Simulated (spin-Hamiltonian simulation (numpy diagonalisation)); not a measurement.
# χT and magnetisation of Ni²⁺

Computed from a spin Hamiltonian for Ni²⁺ in a powder, as isolated centres without exchange between them. Spin S = 1; g = 2.3260, 2.2919 and 2.3154 along x, y and z; D = 49800 MHz. χ is taken as moment over field at 0.5 T.

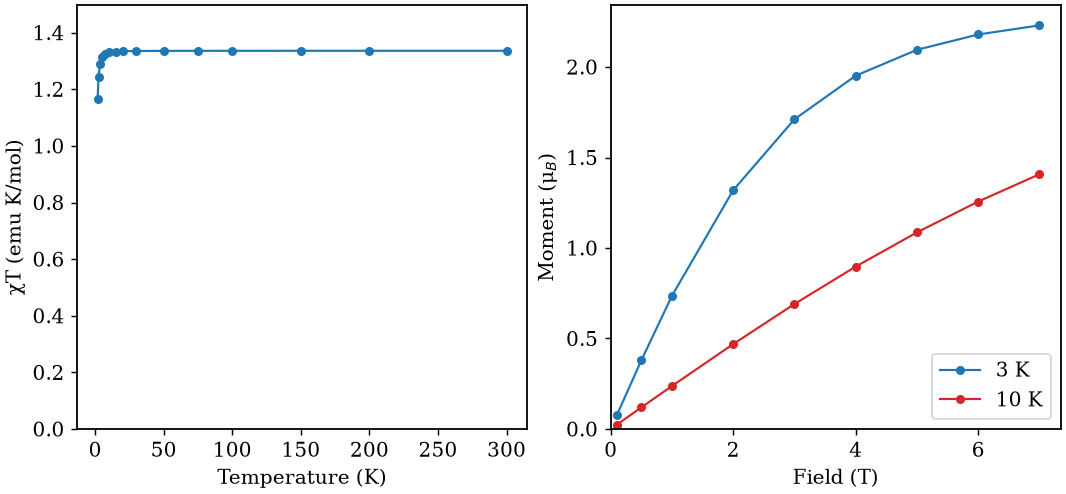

At 300 K χT is 1.336 emu K/mol, an effective moment of 3.27 μ_B. Free spins with S = 1 and these g values give the same: N_A μ_B² g² S(S + 1)/3k_B = 1.336. On cooling to 1.8 K it falls by 13 %. Saturation in the field of 0.5 T would account for 3.0 %; the rest comes from the zero-field splitting, which leaves mainly its lowest levels filled. At 3 K and 7 T the moment is 2.23 μ_B, close to the saturation value g S = 2.31 μ_B.
